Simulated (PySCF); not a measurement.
## Electronic structure of Br$_{2}$GeH$_{6}$Si$_{2}$ (SMILES Br[SiH2][SiH2][GeH2][Br]) in real space

The calculation's input:

```
{"job": {"kind": "uv", "xc": "B3LYP", "basis": "def2-SVPD", "nstates": 8, "ntriplets": 3}, "charge": 0, "multiplicity": 1}
Br    -3.560606     0.358048    -1.170977
Si    -1.663779     0.867929    -0.109951
Si    -0.125378    -0.790848    -0.671202
Ge     1.904509    -0.435076     0.504485
Br     1.622266     1.313753     1.989446
H     -1.348032     2.202349    -0.610245
H     -2.060843     0.932632     1.291459
H      0.217309    -0.792669    -2.096429
H     -0.574542    -2.142635    -0.322895
H      3.149735     0.015024    -0.253374
H      2.444786    -1.525837     1.423720
```

Run with:

```sh
OMP_NUM_THREADS=1 python probes_run.py task.json out
```

Geometry: GFN2-xTB.

Theory: PySCF, B3LYP/def2-SVPD, SCF density, gas phase.

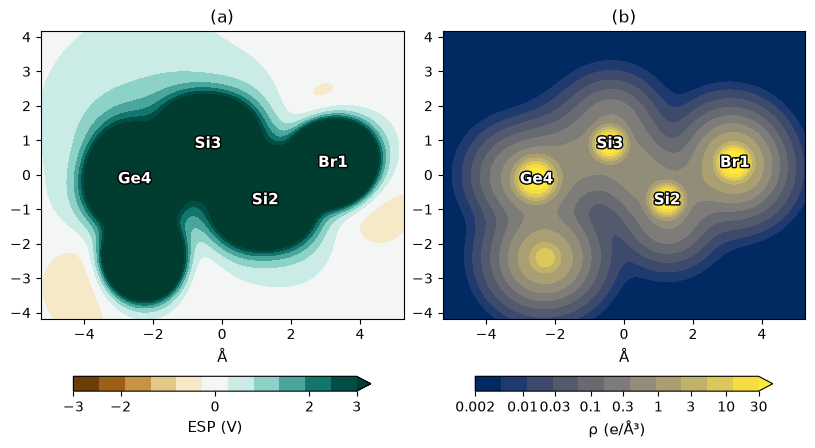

Figure 1. (a) electrostatic potential; (b) total electron density on the plane of atoms Br1, Si2 and Si3.

### Read the bonding off the picture.

- The section cuts through Br, Si and Ge sites.
- Si–Br (2.23 Å): ρ at the midpoint is about 0.74 e/Å³.
- Si–Si (2.33 Å): ρ at the midpoint is about 0.66 e/Å³.
- Si–Ge (2.37 Å): the density is about 0.61 e/Å³ at the midpoint.
- In this plane, outside the dense part of the molecule, the potential is most negative (−0.5 V) near Br5, which lies off the plane.

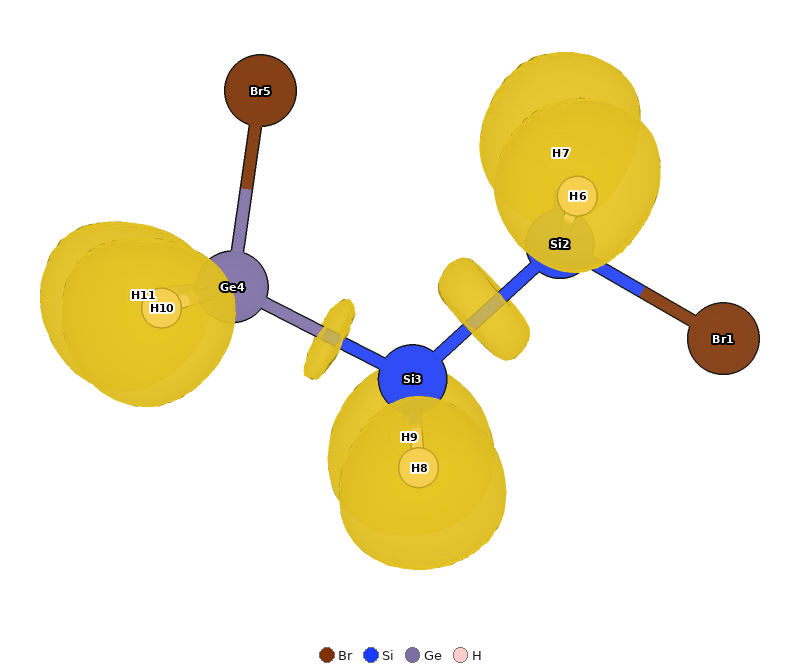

Figure 2. Isosurface of the ELF at 0.9 (yellow), seen across its widest extent. Core shells and regions of very low density are left out.

### Where are the electrons localised?

The surface consists of one region between bonded Ge–Si atoms (shared pairs), one region between bonded Si–Si atoms (shared pairs) and six regions around hydrogen nuclei. Profiles from the grid: Si–Br (2.23 Å): the ELF peaks at about 0.85 between the atoms, as expected for a polar covalent bond. Ge–Br (2.31 Å): the ELF peaks at about 0.80 in the valence shell of Br, 1.0 Å from its nucleus, and is about 0.70 at the midpoint.

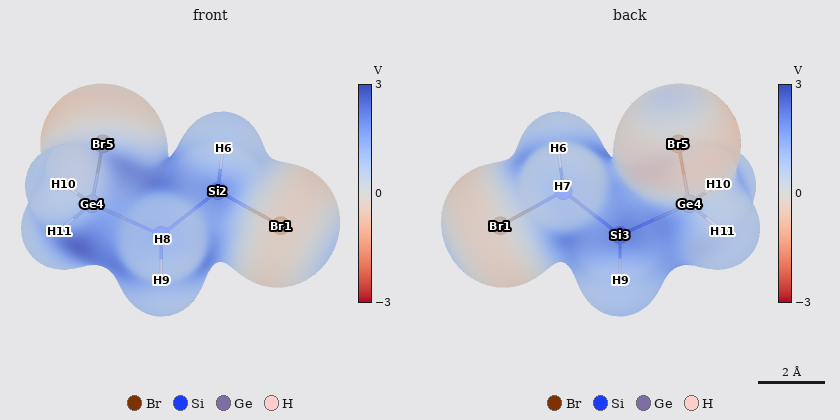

Figure 3. The molecular electrostatic potential painted on the density surface at 0.004 e/bohr³, seen from the front and from behind; red is negative and blue positive.

### Which sites attract a positive test charge, and which a negative one?

A positive charge is drawn to the negative regions and a negative charge to the positive ones. The most negative region (about −0.5 V) lies over Br5, the most positive (about +2.6 V) over Ge4. Br1 shows a σ-hole: about +0.7 V at the tip opposite its bond, against about −0.3 V on its flanks. Br5 shows a σ-hole: about +0.6 V at the tip opposite its bond, against about −0.2 V on its flanks.

### What dipole moment does the calculation give?

Its dipole moment is 1.83 D.

The TDDFT B3LYP/def2-SVPD run behind this (11 atoms in its input) needed 2.4 min (wall time) on one thread of Intel Xeon at 2.7 GHz, with a peak memory of 0.87 GiB. The host was shared with other jobs, which can slow a run.
